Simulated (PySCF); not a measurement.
**C5H8O2S: a tour of settings**

Which settings matter for C5H8O2S (`CS(=O)(=O)CC1C=C1`)?

Programs: PySCF 2.14.0, with density-fitted response routines of our own. Each step states its level of theory. These are calculated values for one molecule in the gas phase, unless marked as measured. Atoms are numbered from 0 throughout.

## Step 1: The starting structure

16 atoms, charge 0, multiplicity 1; geometry from: GFN2-xTB.

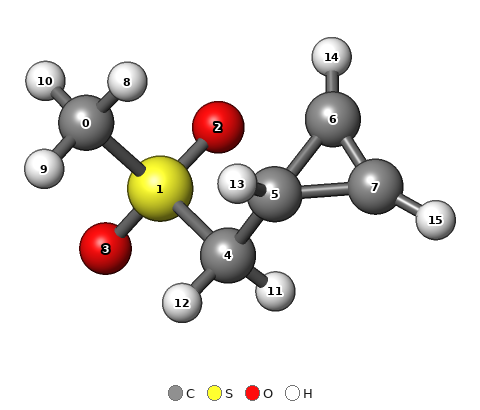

As it starts; carbon grey, sulfur yellow, oxygen red, hydrogen white, atoms numbered; sticks join atoms by distance.

## Step 2: Nuclear shieldings: PBE0/pcSseg-1

What the job is given:

```
{"job": {"kind": "nmr", "xc": "PBE0", "basis": "pcSseg-1"}, "charge": 0, "multiplicity": 1}
C     -2.006755     0.581664     0.367008
S     -1.087280    -0.802878    -0.371181
O     -0.657381    -0.401758    -1.683675
O     -1.896950    -1.987206    -0.267729
C      0.381846    -1.001109     0.699504
C      1.130476     0.302528     0.781281
C      1.574291     0.969048    -0.491645
C      2.515740     0.423079     0.215474
H     -1.368613     1.454562     0.365870
H     -2.298038     0.297473     1.369150
H     -2.881458     0.748807    -0.248696
H      0.967648    -1.781952     0.219690
H      0.013612    -1.352557     1.658636
H      0.844870     0.924327     1.626994
H      1.227400     1.468037    -1.360615
H      3.532993     0.166880     0.376007
```

With the program's defaults for keys left out, this is: GIAO PBE0/pcSseg-1 NMR shielding, non-relativistic, gas phase.

On the command line:

```bash
$ OMP_NUM_THREADS=1 python probes_run.py task.json out
```

The driver reads the jobs from task.json and runs them one after another.

Standard output:

```text
coarse grid: 14192 points
cycle   1  E = -742.9250681216  dE =  1.921e+00  |g| = 1.140e+00  |ddm| = 3.799e+00
cycle   2  E = -742.3414276158  dE =  5.836e-01  |g| = 2.115e+00  |ddm| = 2.853e+00
cycle   3  E = -743.1568424787  dE = -8.154e-01  |g| = 1.919e-01  |ddm| = 2.086e+00
cycle   4  E = -743.1649262226  dE = -8.084e-03  |g| = 7.074e-02  |ddm| = 2.366e-01
cycle   5  E = -743.1660819278  dE = -1.156e-03  |g| = 1.669e-02  |ddm| = 6.823e-02
cycle   6  E = -743.1661446563  dE = -6.273e-05  |g| = 3.504e-03  |ddm| = 1.780e-02
cycle   7  E = -743.1661473045  dE = -2.648e-06  |g| = 1.273e-03  |ddm| = 4.212e-03
final grid: 133184 points
cycle   8  E = -743.2382210409  dE = -3.090e-05  |g| = 1.209e-02  |ddm| = 3.623e-02
cycle   9  E = -743.2381833851  dE =  3.766e-05  |g| = 1.809e-02  |ddm| = 2.618e-02
cycle  10  E = -743.2382516692  dE = -6.828e-05  |g| = 2.626e-03  |ddm| = 1.676e-02
cycle  11  E = -743.2382530082  dE = -1.339e-06  |g| = 1.814e-04  |ddm| = 2.248e-03
cycle  12  E = -743.2382530151  dE = -6.978e-09  |g| = 8.642e-05  |ddm| = 2.957e-04
cycle  13  E = -743.2382530165  dE = -1.349e-09  |g| = 4.227e-05  |ddm| = 1.034e-04
cycle  14  E = -743.2382530168  dE = -3.354e-10  |g| = 1.301e-05  |ddm| = 4.069e-05
converged SCF energy = -743.2382530168

GIAO shielding tensors (ppm)
atom      isotropic    diamagn.    paramagn.     s11        s22        s33       span
  0 C      143.040     257.087    -114.047    115.163    125.754    188.204     73.041
  1 S      192.757    1051.698    -858.941     40.640    186.897    350.733    310.092
  2 O      124.101     403.214    -279.113     80.250    111.256    180.796    100.545
  3 O      100.423     396.644    -296.221     48.800     72.995    179.474    130.674
  4 C      117.890     255.654    -137.765     91.835    114.008    147.826     55.991
  5 C      175.743     244.781     -69.038    133.323    142.731    251.174    117.851
  6 C       63.008     251.277    -188.270    -84.082     89.955    183.150    267.232
  7 C       67.283     260.130    -192.847    -73.159     95.057    179.951    253.110
  8 H       28.708      33.114      -4.406     25.176     28.947     32.002      6.827
  9 H       29.523      30.777      -1.255     26.560     27.265     34.743      8.182
 10 H       28.977      28.685       0.292     26.475     26.947     33.509      7.034
 11 H       29.661      31.526      -1.865     25.485     29.957     33.541      8.056
 12 H       28.511      31.874      -3.362     25.285     28.635     31.615      6.330
 13 H       30.074      31.141      -1.066     23.660     27.747     38.817     15.156
 14 H       23.973      31.923      -7.950     20.263     23.925     27.731      7.469
 15 H       24.417      33.363      -8.946     21.164     24.896     27.191      6.026
```

Wall time 26 s (1 thread of Arm Neoverse V2, shared host); peak memory 0.82 GiB.

Shifts follow as δ = σ(reference) − σ, with reference shieldings (ppm) from runs at the same level and on the same kind of geometry: 1H TMS 31.72, 13C TMS 186.9, 17O H2O 336.1, 33S CS2 504. The references are single molecules in the gas phase, so shifts against H2O, NH3, PH3, H3PO4 or CFCl3 are not on the usual liquid scales and can be off by tens of ppm. Atoms listed in one row are averaged.

| atoms | environment | σ (ppm) | δ (ppm) | δ scaled to CDCl3 |
| --- | --- | --- | --- | --- |
| C6, C7 | alkene CH | 65.1 | 121.8 | 116.9 |
| C4 | sp3 CH2 bonded to S | 117.9 | 69.0 | 61.1 |
| C0 | methyl carbon bonded to S | 143.0 | 43.9 | 36.5 |
| C5 | three-membered-ring carbon | 175.7 | 11.2 | 9.0 |
| H14, H15 | hydrogen on an alkene CH | 24.19 | 7.52 | 7.20 |
| H8, H9, H10 | hydrogen on a methyl carbon bonded to S | 29.07 | 2.65 | 2.60 |
| H11, H12 | hydrogen on an sp3 CH2 bonded to S | 29.09 | 2.63 | 2.59 |
| H13 | hydrogen on a three-membered-ring carbon | 30.07 | 1.64 | 1.65 |
| S1 | sulfone sulfur | 193 | 311 | – |
| O2, O3 | S=O oxygen | 112.3 | 223.8 | – |

The scaled column applies a straight-line fit of computed shieldings to shifts measured in CDCl3, with any fitted terms for Cl, Br or S neighbours (root-mean-square error 0.16 ppm for H, 1.9 ppm for C).

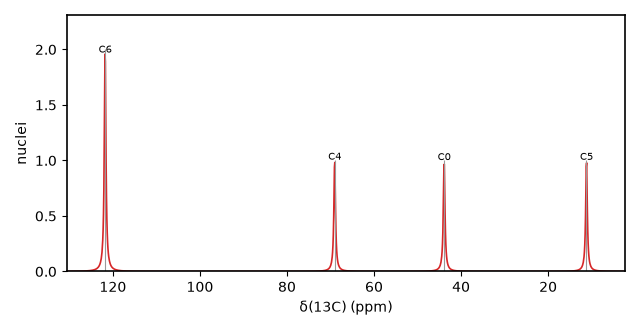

13C lines at the computed shifts, without couplings. Lines are broadened to a width of 0.44 ppm (Lorentzian).

The run also stored atomic charges by several schemes (e):

| atoms | Mulliken | IAO | Hirshfeld | ESP fit |
| --- | --- | --- | --- | --- |
| C0 | -0.37 | -0.64 | -0.12 | -0.60 |
| S1 | 0.90 | 1.99 | 0.52 | 1.12 |
| O2, O3 | -0.54 | -0.90 | -0.33 | -0.56 |
| C4 | -0.24 | -0.47 | -0.08 | -0.49 |
| C5 | -0.27 | -0.14 | -0.06 | 0.13 |
| C6, C7 | -0.03 | -0.14 | -0.04 | -0.23 |

ESP fit charges:

C0 -0.60; S1 1.12; O2 -0.54; O3 -0.57; C4 -0.49; C5 0.13; C6 -0.20; C7 -0.27; H8 0.17; H9 0.19; H10 0.22; H11 0.21; H12 0.16; H13 0.04; H14 0.21; H15 0.22

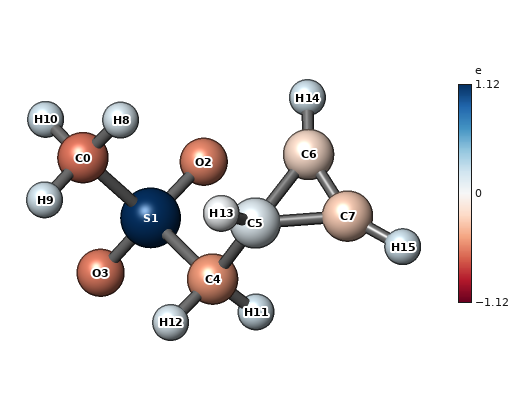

ESP fit charges, as colours on the atoms.

Mayer bond orders: C0–S1 0.88, S1–O2 1.70, S1–O3 1.73, S1–C4 0.86, C4–C5 0.96, C5–C6 0.92, C6–C7 1.72, C7–C5 0.93.

Ring of atoms C5, C6, C7: NICS(0) -30.5, NICS(1) -7.7, NICS(1)zz -16.4 ppm (means of both faces).

In rings of three or four atoms NICS is ruled by the nearby σ bonds, so it says little on aromaticity.

The fields below are evaluated on a grid from the run's orbitals.

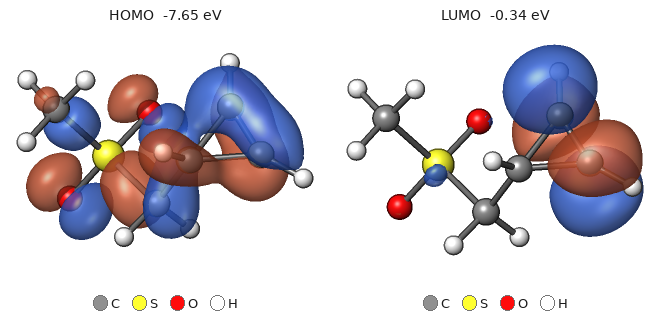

Frontier orbitals at PBE0/pcSseg-1; each surface holds 70 % of the orbital's density, blue and red mark the sign.

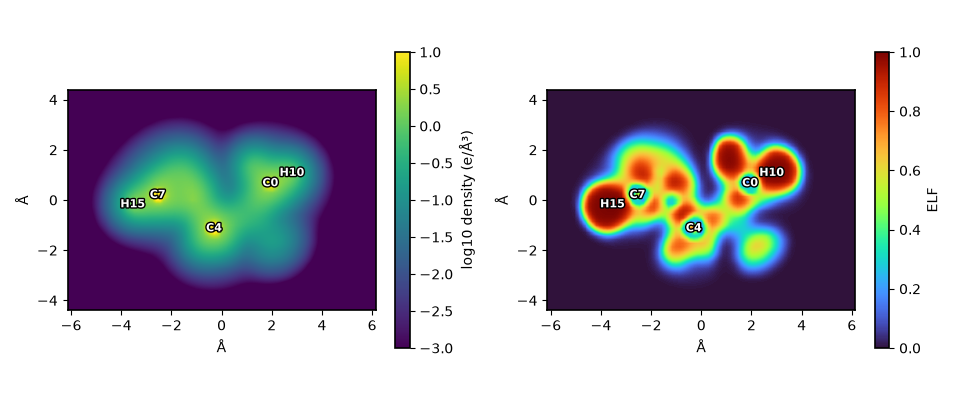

Density (left) and ELF (right) in a plane through or near 5 of the atoms.

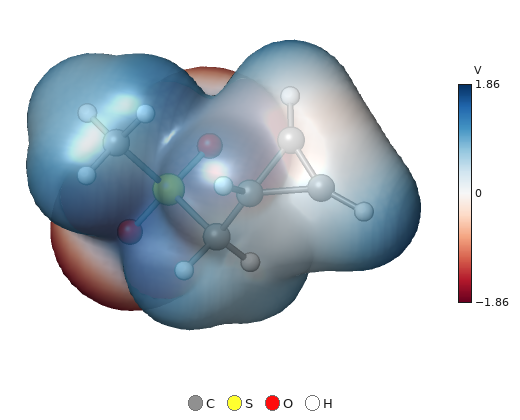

The potential that a unit positive charge feels on the 0.002 e/bohr³ surface, from -1.86 V near O3 to 1.38 V near H15.

## Step 3: Ultraviolet spectrum: PBE0/def2-SVPD

Settings changed since step 2:

```diff
@@ -1,2 +1,2 @@
-{"job": {"kind": "nmr", "xc": "PBE0", "basis": "pcSseg-1"}, "charge": 0, "multiplicity": 1}
+{"job": {"kind": "uv", "xc": "PBE0", "basis": "def2-SVPD", "nstates": 6, "ntriplets": 2}, "charge": 0, "multiplicity": 1}
 C     -2.006755     0.581664     0.367008
```

Method: TDDFT PBE0/def2-SVPD, vertical, gas phase, core orbitals frozen in the response.

Standard output:

```text
coarse grid: 14192 points
cycle   1  E = -742.6193317142  dE =  1.844e+00  |g| = 1.077e+00  |ddm| = 6.188e+00
cycle   2  E = -742.0252647894  dE =  5.941e-01  |g| = 2.066e+00  |ddm| = 3.611e+00
cycle   3  E = -742.8404202012  dE = -8.152e-01  |g| = 1.794e-01  |ddm| = 2.577e+00
cycle   4  E = -742.8476092779  dE = -7.189e-03  |g| = 6.912e-02  |ddm| = 3.794e-01
cycle   5  E = -742.8487633223  dE = -1.154e-03  |g| = 1.525e-02  |ddm| = 1.294e-01
cycle   6  E = -742.8488185126  dE = -5.519e-05  |g| = 3.076e-03  |ddm| = 3.551e-02
cycle   7  E = -742.8488205156  dE = -2.003e-06  |g| = 1.344e-03  |ddm| = 7.495e-03
final grid: 133184 points
cycle   8  E = -742.9465725698  dE = -3.722e-05  |g| = 1.122e-02  |ddm| = 1.373e-01
cycle   9  E = -742.9465372238  dE =  3.535e-05  |g| = 1.690e-02  |ddm| = 3.822e-02
cycle  10  E = -742.9466013902  dE = -6.417e-05  |g| = 2.551e-03  |ddm| = 2.250e-02
cycle  11  E = -742.9466027494  dE = -1.359e-06  |g| = 2.056e-04  |ddm| = 3.794e-03
cycle  12  E = -742.9466027559  dE = -6.508e-09  |g| = 1.453e-04  |ddm| = 6.850e-04
cycle  13  E = -742.9466027599  dE = -4.006e-09  |g| = 4.968e-05  |ddm| = 2.263e-04
cycle  14  E = -742.9466027603  dE = -4.777e-10  |g| = 1.256e-05  |ddm| = 7.533e-05
converged SCF energy = -742.9466027603

Static polarisability (au): isotropic 81.274, principal 72.744 76.661 94.416

Singlet excitations
state   eV       nm        f      main configurations
  1   6.0811    203.9   0.00298   H->L 0.61, H-1->L 0.31
  2   6.5449    189.4   0.05244   H-1->L 0.53, H->L 0.36
  3   7.0906    174.9   0.01959   H->L+1 0.96
  4   7.1310    173.9   0.00905   H-2->L 0.94
  5   7.3750    168.1   0.01944   H-3->L 0.66, H-1->L 0.11, H-4->L 0.09
  6   7.4875    165.6   0.02433   H->L+2 0.47, H-1->L+1 0.36

Triplet excitations (Tamm-Dancoff, eV): 4.1861 5.7801
```

Run time: 41 s. Hardware: 1 thread of Arm Neoverse V2, shared host; peak memory 0.95 GiB.

The orbitals next to the gap, with their largest atomic shares:

| orbital | eV | atoms |
| --- | --- | --- |
| HOMO−3 | -9.14 | O2 47 %, C5 10 %, O3 9 % |
| HOMO−2 | -8.59 | O3 46 %, O2 39 %, S1 6 % |
| HOMO−1 | -8.15 | C7 19 %, C6 17 %, C5 15 % |
| HOMO | -7.72 | C7 19 %, C6 19 %, O3 13 % |
| LUMO | -0.47 | C6 35 %, C7 35 %, H15 7 % |
| LUMO+1 | 0.39 | S1 23 %, H9 12 %, C0 11 % |
| LUMO+2 | 0.95 | S1 17 %, C7 15 %, H15 12 % |

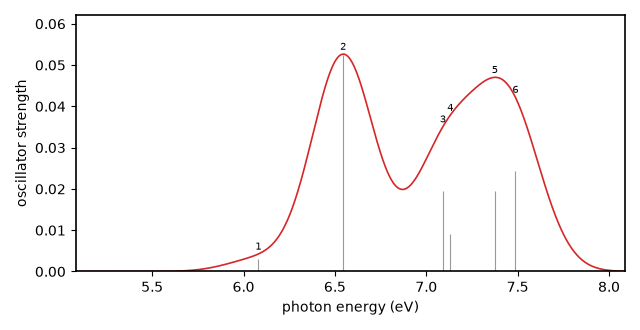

Absorption spectrum from the 6 singlet states computed; above the last one it falls off for lack of states. Lines are broadened to a width of 0.40 eV (Gaussian).

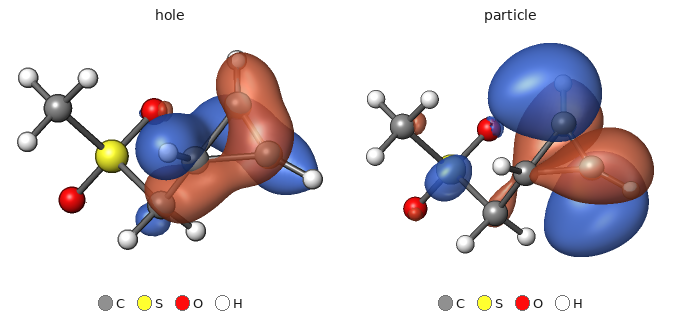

Leading natural transition orbitals of singlet state 2: the electron leaves the hole (left) for the particle orbital (right).

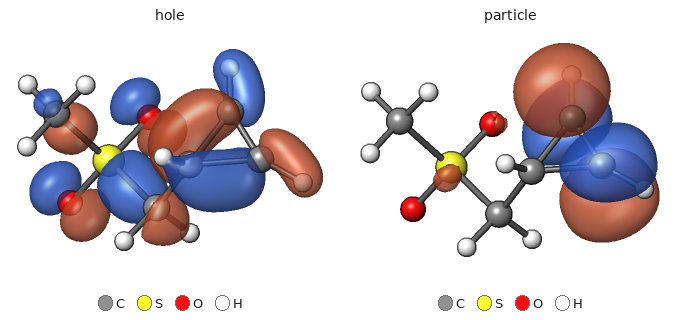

Leading natural transition orbitals of singlet state 1: the electron leaves the hole (left) for the particle orbital (right).

Further results of this job:

| property | computed |
| --- | --- |
| dipole moment (D) | 4.81 |
| polarisability (Å³) | 12.04 |
| HOMO–LUMO gap (eV) | 7.25 |
| −ε(HOMO) (eV) | 7.72 |

[end of part 1 of 3]
